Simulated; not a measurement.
Si: geometry relaxation (part 1 of 2)

System: Si (slab, 4 atoms in the cell).
Method: DFT PBE+D3(BJ), scalar-relativistic, plane waves, PAW, PAW set soft_1, no spin polarisation.

The input holds or restrains some coordinates. Forces given for the steps count only the free coordinates.

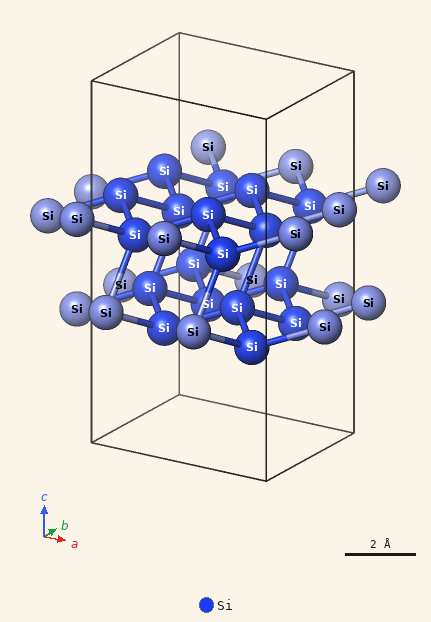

Fig. 1: The structure as given in the input (ball-and-stick view of the 2 × 2 repeat of the cell, with the vacuum cut short, seen slightly off an axis; neighbours outside the cell are drawn fainter). An atom can appear more than once, as a periodic image. Near neighbours in the periodic cell (some may lie outside the picture): Si has 4 Si at 2.34 to 2.40 Å; Si has 3 Si at 2.34 Å.

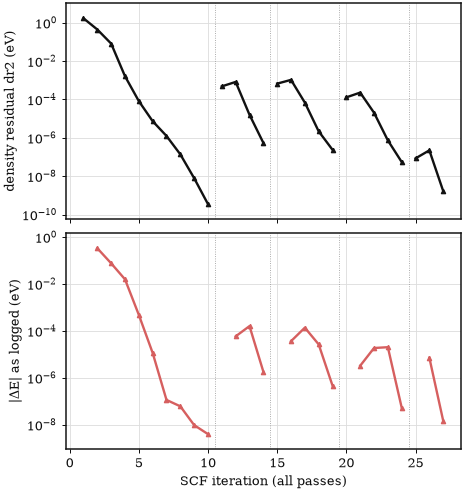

Fig. 2: Convergence of the self-consistent field: density residual dr2 and size of the energy change against the SCF iteration. The dotted lines part the SCF passes of the relaxation: geometry steps, rejected trials and re-solves on a re-selected basis. The 5 passes take 3 to 10 iterations each, 27 in all.

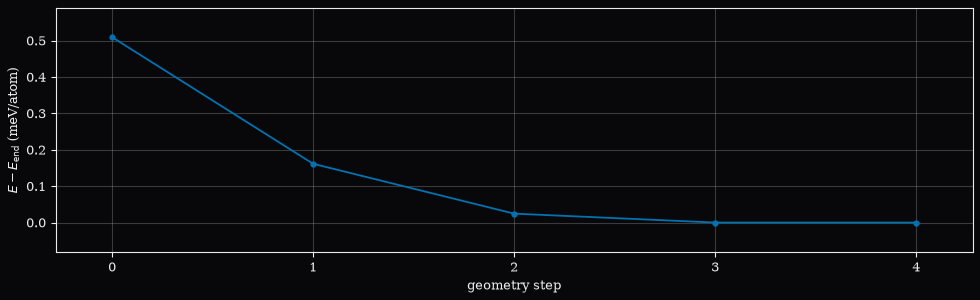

Fig. 3: Progress of the restrained relaxation, step by step (the first geometry is step 0 here and step 1 in the log).

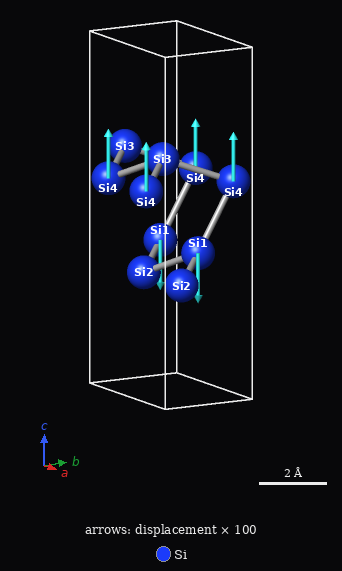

Fig. 4: The starting structure with the displacements as teal arrows, magnified 100 times (ball-and-stick view of the 2 × 1 repeat of the cell, with the vacuum cut short, seen slightly off an axis). The largest moves, 0.015 Å, are those of Si1 and Si4. The lattice vectors keep their values. Among the contacts that change: Si1–Si4 2.403 → 2.430 Å, Si1–Si2 2.342 → 2.337 Å. Over 4 geometry steps the energy falls by 0.5 meV per atom. The largest force component goes from 0.14 to 0.001 eV/Å. (Atoms are counted from 1 in the order of the input.)

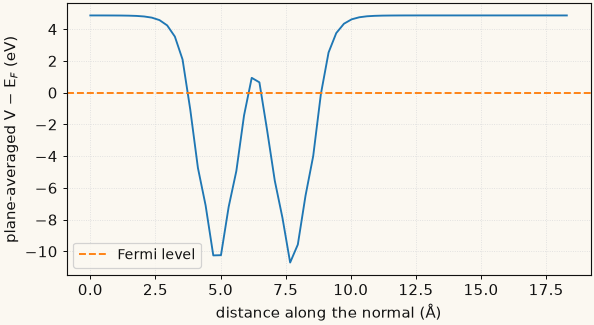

Fig. 5: Plane average of the electrostatic potential energy of an electron across the cell, from the Fermi level. The vacuum level lies 4.87 eV above the Fermi level.

The input that produced these results follows, with the program's output.

## The input
```yaml
crystal:
  lattice:
    - [3.8475254766, 0.0, 0.0]
    - [-1.9237627383, 3.3320548045, 0.0]
    - [0.0, 0.0, 18.4415958146]
  atoms:
    - { symbol: Si, position: [0.3333333333, 0.6666666667, 0.2842895438] }
    - { symbol: Si, position: [0.6666666667, 0.3333333333, 0.24401359] }
    - { symbol: Si, position: [0.1666666667, 1.3333333333, 0.44011236] }
    - { symbol: Si, position: [0.5, 1.0, 0.3998341083] }
basis:
  ecutwfc: 420
kpoints:
  mp_grid: { grid: [9, 9, 1] }
hamiltonian:
  xc: pbe
  pseudopotentials: { kind: paw, paw: { folder: soft_1 } }
  dispersion: d3bj
scf:
  occupations: { method: gaussian, width: 0.1 }
output:
  forces: true
  eigenvalues: true
relax:
  adjacent_minimum: "off"
  f_tol: 0.003
  max_steps: 20
  constraints: [{ site: 1 }, { sites: [0, 2, 3], fix: xy }]
efield:
  axis: 3
  dipole_correction: true
  ramp_width: 0.04
```

Run as:
```bash
dft run input.yaml --threads 1 --pin off --max-ram 3072MiB --backend cpu --events-out ev --progress --plain --runs-dir out
```

## Output
```
Engine: dft, x86_64-unknown-linux-gnu
Pseudopotentials: kind: paw
Pseudopotential: Si, paw, valence charge 4, recommended cutoff 420 eV (normal), [file]
Functional definition: PBE
  parameter kappa = 0.804
  parameter beta = 0.06672455060314922
  exchange = pbe_x(kappa = kappa, mu = beta*pi^2/3)
  correlation = pbe_c(beta = beta)
Crystal: 4 atoms, lattice volume = 236.424 Å³
Basis set: ecut = 420 eV, 4633 PW (Γ), exchange–correlation on 54×54×250 points (8 copies of the dense FFT grid, shifted against one another)
Bands: 12, of which v1, the nominal top of the filled ones, is band 8 counted from 1 (7 counted from 0)
Symmetry: 2 space group operations
k-points: 25 of 81 (time reversal used)
Non-local potential: Si, projectors of the file, l = 0: 2, l = 1: 2, l = 2: 1
PAW form: soft (Blöchl's): semilocal exchange-correlation on the pseudo side does not see the compensation charge
PAW one-centre angular grid: Si, 110 points (default); XC on 64 Gauss nodes
Initial density: superposition of atomic densities (neutral atoms: chi_scale 0, normalization atom)
Initial wavefunctions: pseudopotential atomic-orbital guess
Functional: x = pbe(κ = 0.804, μ = 0.2195149727645171), c = pbe(β = 0.06672455060314922)
SCF iter   1: F=—  HF=-2542.688934 eV  |F-HF|=—  |Δ(HF+E_count)|=         —  Δρ=2.39e-2  dr2=1.71e0  ethr=3.10e-3  p=0.000 e·Å  D=8.67e-9 V/Å  ΔV_dip=-0.00 eV  dr2_dipole=1.44e-8  V_vac-E_F(+/−)=6.10/6.10 eV  ⟨swp⟩=10.1  Hψ=3001  notcnv=0
efield: sawtooth ramp at fractional position 0.8221 (placed from the atoms, in the widest stretch of the axis that holds none; the zero of the levels goes with the place), width 0.0400; the density the first Hamiltonian is built on has a dipole p = 0.000 e·Å; the dipole correction subtracts the counter field D = 8.67e-9 V/Å, which shifts the + side's vacuum level by -0.00 eV against the − side's; the planar-averaged density in the ramp window peaks in size at 1.1e-8 e/Å³
preconditioner: auto → LDOS  [insulator: Δε(μ)=0.165 eV  Ē_g=7.413 eV  σ=0.100 eV  W_gap=0.76  n_scr=10 (ndim 8)  ℏωp=9.7 eV  f_vac=0.545  D(μ)=0.34/eV (n_scr^D=2)  ε∞_Penn≈2.7  β→1.0]
SCF iter   2: F=—  HF=-2542.356304 eV  |F-HF|=—  |Δ(HF+E_count)|=   3.33e-1  Δρ=7.11e-3  dr2=4.43e-1  ethr=3.10e-3  p=0.000 e·Å  D=2.35e-4 V/Å  ΔV_dip=-0.00 eV  dr2_dipole=5.46e-6  V_vac-E_F(+/−)=4.56/4.56 eV  ⟨swp⟩=3.3  Hψ=916  notcnv=0
SCF iter   3: F=—  HF=-2542.280392 eV  |F-HF|=—  |Δ(HF+E_count)|=   7.59e-2  Δρ=2.16e-3  dr2=8.16e-2  ethr=2.77e-3  p=-0.000 e·Å  D=-1.60e-4 V/Å  ΔV_dip=0.00 eV  dr2_dipole=8.87e-6  V_vac-E_F(+/−)=5.04/5.04 eV  ⟨swp⟩=3.2  Hψ=669  notcnv=0
SCF iter   4: F=—  HF=-2542.264564 eV  |F-HF|=—  |Δ(HF+E_count)|=   1.58e-2  Δρ=4.57e-4  dr2=1.63e-3  ethr=5.10e-4  p=0.000 e·Å  D=6.16e-5 V/Å  ΔV_dip=-0.00 eV  dr2_dipole=1.07e-6  V_vac-E_F(+/−)=4.93/4.93 eV  ⟨swp⟩=1.8  Hψ=495  notcnv=0
SCF iter   5: F=—  HF=-2542.264082 eV  |F-HF|=—  |Δ(HF+E_count)|=   4.82e-4  Δρ=1.02e-4  dr2=8.20e-5  ethr=1.02e-5  p=-0.000 e·Å  D=-3.77e-5 V/Å  ΔV_dip=0.00 eV  dr2_dipole=4.32e-7  V_vac-E_F(+/−)=4.89/4.89 eV  ⟨swp⟩=2.2  Hψ=513  notcnv=0
SCF iter   6: F=—  HF=-2542.264070 eV  |F-HF|=—  |Δ(HF+E_count)|=   1.15e-5  Δρ=3.52e-5  dr2=7.35e-6  ethr=5.13e-7  p=0.000 e·Å  D=5.69e-5 V/Å  ΔV_dip=-0.00 eV  dr2_dipole=1.10e-6  V_vac-E_F(+/−)=4.88/4.88 eV  ⟨swp⟩=2.4  Hψ=510  notcnv=0
SCF iter   7: F=—  HF=-2542.264071 eV  |F-HF|=—  |Δ(HF+E_count)|=   1.14e-7  Δρ=9.83e-6  dr2=1.25e-6  ethr=4.60e-8  p=-0.000 e·Å  D=-4.03e-5 V/Å  ΔV_dip=0.00 eV  dr2_dipole=4.59e-7  V_vac-E_F(+/−)=4.88/4.88 eV  ⟨swp⟩=2.8  Hψ=500  notcnv=0
iter 8 did not close the SCF: its close was put off until two iterations running show no level that it waits for move by more than its bar (scf_convergence_deferred on its scf_iter line)
SCF iter   8: F=-2542.264070 eV  HF=-2542.264071 eV  |F-HF|=1.35e-7  |Δ(HF+E_count)|=   6.08e-8  Δρ=3.45e-6  dr2=1.37e-7  ethr=1.41e-9  p=0.000 e·Å  D=9.37e-6 V/Å  ΔV_dip=-0.00 eV  dr2_dipole=4.60e-8  V_vac-E_F(+/−)=4.88/4.88 eV  ⟨swp⟩=9.3  Hψ=1980  notcnv=0
iter 9 did not close the SCF: its close was put off until two iterations running show no level that it waits for move by more than its bar (scf_convergence_deferred on its scf_iter line)
SCF iter   9: F=-2542.264071 eV  HF=-2542.264071 eV  |F-HF|=3.85e-9  |Δ(HF+E_count)|=   9.60e-9  Δρ=8.67e-7  dr2=7.83e-9  ethr=8.59e-10  p=0.000 e·Å  D=1.46e-7 V/Å  ΔV_dip=-0.00 eV  dr2_dipole=2.49e-9  V_vac-E_F(+/−)=4.88/4.88 eV  ⟨swp⟩=3.0  Hψ=1102  notcnv=0
SCF iter  10: F=-2542.264071 eV  HF=-2542.264071 eV  |F-HF|=6.59e-11  |Δ(HF+E_count)|=   3.97e-9  Δρ=2.15e-7  dr2=3.48e-10  ethr=4.89e-11  p=-0.000 e·Å  D=-2.31e-6 V/Å  ΔV_dip=0.00 eV  dr2_dipole=7.66e-11  V_vac-E_F(+/−)=4.88/4.88 eV  ⟨swp⟩=2.0  Hψ=908  notcnv=0
SCF 1 converged in 10 iterations: F = -2542.264071 eV  dr2 = 3.48e-10
  greatest PAW one-centre occupation: 0.663 electrons in one spin orbital (limit 2), on the Si atom at site 2 (counted from 0), in its partial waves of l = 0
relax step   1: F+E_penalty+E_count = -2542.26407061 eV  Δ(F+E_penalty+E_count) = +0.000e0 eV  max|allowed force component| = 1.376e-1 eV/Å  Δτ_max = 0.0000 Å  (10 SCF iters, dr2 threshold 2.25e-7 eV, accepted)
Initial density: handed on by an earlier stage of this run
Initial wavefunctions: those handed on with the density
iter 1 solved again at ethr=2.57e-6 eV; its pass at ethr=3.10e-3 eV (dr2=4.11e-4 eV) is discarded
SCF iter   1: F=—  HF=-2542.265567 eV  |F-HF|=—  |Δ(HF+E_count)|=         —  Δρ=3.11e-4  dr2=4.82e-4  ethr=2.57e-6  p=-0.000 e·Å  D=-2.30e-6 V/Å  ΔV_dip=0.00 eV  dr2_dipole=1.14e-5  V_vac-E_F(+/−)=4.88/4.88 eV  ⟨swp⟩=2.8  Hψ=1441  notcnv=0
efield: sawtooth ramp at fractional position 0.8221 (handed on by an earlier solve), width 0.0400; the density the first Hamiltonian is built on has a dipole p = -0.000 e·Å; the dipole correction subtracts the counter field D = -2.30e-6 V/Å, which shifts the + side's vacuum level by +0.00 eV against the − side's; the planar-averaged density in the ramp window peaks in size at 2.2e-7 e/Å³
preconditioner: auto → LDOS  [insulator: Δε(μ)=0.136 eV  Ē_g=7.232 eV  σ=0.100 eV  W_gap=0.66  n_scr=10 (ndim 8)  ℏωp=9.7 eV  f_vac=0.562  D(μ)=0.41/eV (n_scr^D=2)  ε∞_Penn≈2.8  β→1.0]
SCF iter   2: F=—  HF=-2542.265625 eV  |F-HF|=—  |Δ(HF+E_count)|=   5.85e-5  Δρ=2.47e-4  dr2=8.21e-4  ethr=2.57e-6  p=-0.001 e·Å  D=-3.92e-4 V/Å  ΔV_dip=0.01 eV  dr2_dipole=3.87e-5  V_vac-E_F(+/−)=4.89/4.88 eV  ⟨swp⟩=2.2  Hψ=504  notcnv=0
SCF iter   3: F=—  HF=-2542.265465 eV  |F-HF|=—  |Δ(HF+E_count)|=   1.60e-4  Δρ=3.26e-5  dr2=1.59e-5  ethr=2.57e-6  p=0.000 e·Å  D=5.44e-5 V/Å  ΔV_dip=-0.00 eV  dr2_dipole=1.50e-6  V_vac-E_F(+/−)=4.87/4.88 eV  ⟨swp⟩=2.1  Hψ=416  notcnv=0
SCF iter   4: F=-2542.265463 eV  HF=-2542.265463 eV  |F-HF|=4.97e-7  |Δ(HF+E_count)|=   1.83e-6  Δρ=8.65e-6  dr2=5.47e-7  ethr=7.39e-9  p=-0.000 e·Å  D=-2.26e-5 V/Å  ΔV_dip=0.00 eV  dr2_dipole=8.93e-8  V_vac-E_F(+/−)=4.88/4.88 eV  ⟨swp⟩=6.8  Hψ=2034  notcnv=0
SCF 2 converged in 4 iterations: F = -2542.265463 eV  dr2 = 5.47e-7
  greatest PAW one-centre occupation: 0.662 electrons in one spin orbital (limit 2), on the Si atom at site 2 (counted from 0), in its partial waves of l = 0
relax step   2: F+E_penalty+E_count = -2542.26546257 eV  Δ(F+E_penalty+E_count) = -1.392e-3 eV  max|allowed force component| = 7.484e-2 eV/Å  Δτ_max = 0.0096 Å  (4 SCF iters, dr2 threshold 1.18e-6 eV, accepted)
```

Time and hardware: the PBE+D3(BJ) relaxation behind this (4 atoms in its input) needed 27 s of wall time on one thread of Intel Xeon Platinum 8375C (Ice Lake), with a peak memory of 0.47 GiB. The host was shared, so the time is rough. The program was a development build.
